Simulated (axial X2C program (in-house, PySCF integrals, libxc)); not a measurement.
# ReSe: relativistic diatomic calculation

- system: ReSe, single determinant with Ω = 5/2.
- method: PBE0, two-component X2C with atomic mean-field Coulomb and Gaunt terms, Re dyall-cv3z, Se dyall-cv3z (cores contracted) (axial X2C program (in-house, PySCF integrals, libxc))

Input file:
```
{"zs": [75, 34], "q": 0, "bas": ["dyall-cv3z", "dyall-cv3z"], "levels": ["PBE0", "HF", "B97-3"], "cc": true, "r0": 2.26, "thr": -2.0, "nmax": 90, "npts": 10, "nst": 2, "ntry": 6}
```

The line is the task of a batch: nuclear charges, charge, bases, the levels to run, a first guess of the distance and further settings. This report covers PBE0 with spin-orbit coupling. The log is that of the reference distance 2.257 Å.

Hardware: 1 thread of Intel Xeon (Sapphire Rapids), 10 GiB of memory available, shared host.

Launched within a batch (the task file carries these settings):
```bash
python <driver script> task.json out
```

Log:
```
two-component X2C + atomic mean field  PBE0
basis functions 287  fitting functions 1481  grid points 5805
iter        total energy     max residual
   1     -19121.732019235     2.04e+00
   2     -19121.761797372     1.22e-03
   3     -19121.761792290     6.30e-04
   4     -19121.761803207     3.79e-04
   5     -19121.761805930     2.42e-04
   6     -19121.761807126     7.16e-05
   7     -19121.761807291     7.27e-06
   8     -19121.761807295     6.14e-06
   9     -19121.761807297     1.90e-06
  10     -19121.761807298     1.04e-06
converged
one-electron -27456.10218701  Coulomb 8176.95915797  exact exchange -104.53374323  xc functional -320.37306364  nuclear repulsion 597.87411956  atomic mean-field constant -15.58609094
```

The points of the curve:

```csv
R (Å),E (hartree),"dipole (D; origin at the first atom, positive when the second is positive)",highest filled (eV),lowest empty (eV)
2.122,−19121.753713,−3.32,−5.54,−3.06
2.189,−19121.760251,−3.62,−5.63,−3.07
2.257,−19121.761807,−3.91,−5.70,−3.08
2.336,−19121.759016,−4.23,−5.76,−3.14
2.415,−19121.752759,−4.52,−5.80,−3.31
```

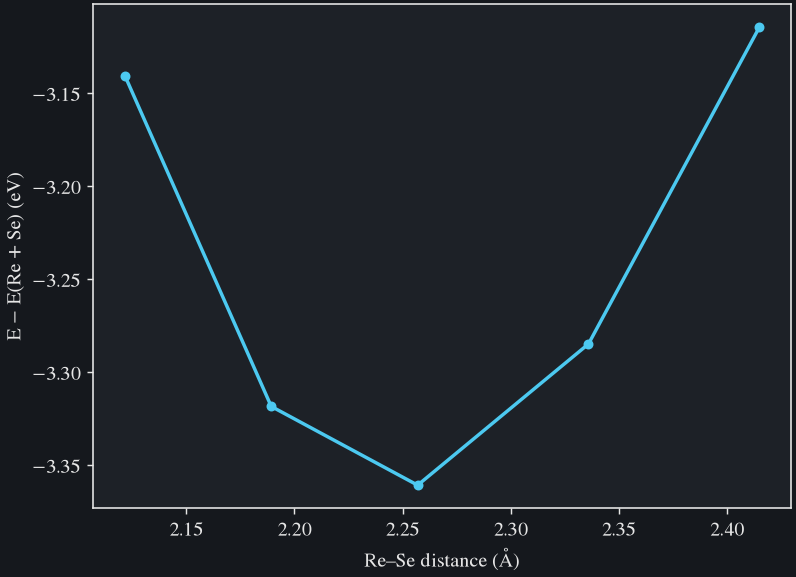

Energy at 5 bond lengths, for one set of occupations held fixed; the line joins the points. A polynomial of degree 3 through 5 points gives rₑ = 2.248 Å, ωₑ = 331.8 cm⁻¹ and Bₑ = 0.05957 cm⁻¹. The minimum lies 3.36 eV below Re + Se, each computed as one determinant at the same level.

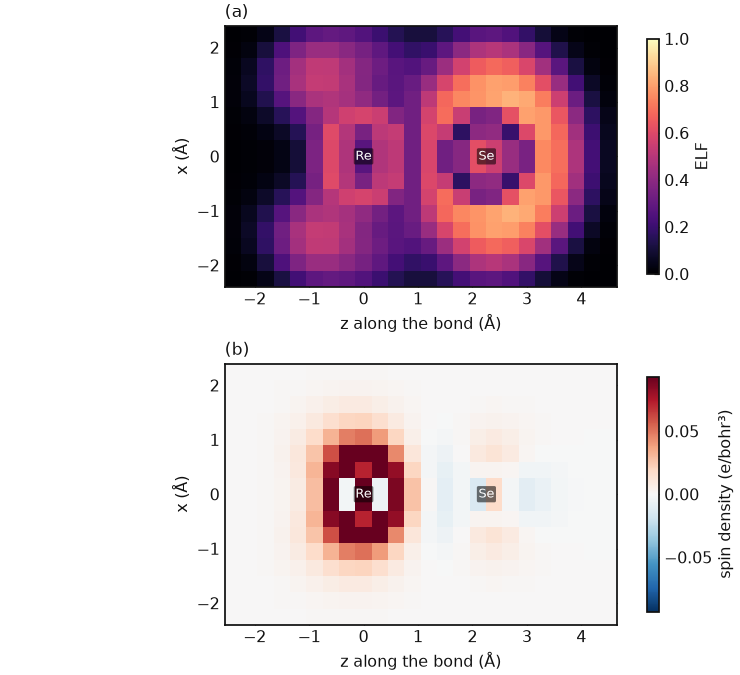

(a) electron localisation function; (b) spin density, in a plane that holds the axis, at 2.26 Å, on points 0.3 Å apart (one half computed, the other mirrored); the structure near the nuclei is finer than these points.

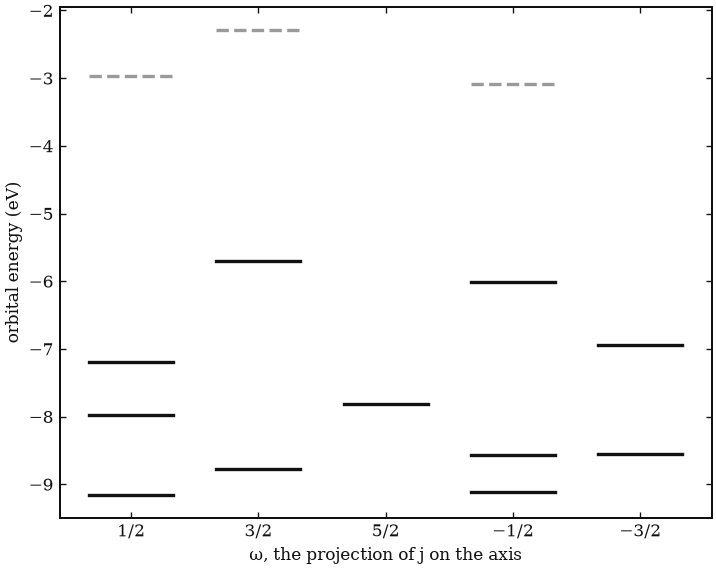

Orbital energies near the frontier at 2.26 Å, filled (solid) and empty (dashed). The highest filled spinor (3/2; 52 % Se p, 26 % Re d) lies at −5.70 eV, the lowest empty one (−1/2; 60 % Re s, 30 % Re d) at −3.08 eV.

Summary:

| quantity | value |
| --- | --- |
| outcome | converged |
| bond length rₑ | 2.248 Å |
| ωₑ | 331.8 cm⁻¹ |
| energy at the minimum | −19121.76184 hartree |
| depth below the fragments | 3.36 eV |
| wall time | 12 s |

Notes:

Caveats: 5 of the 10 points asked for were kept.
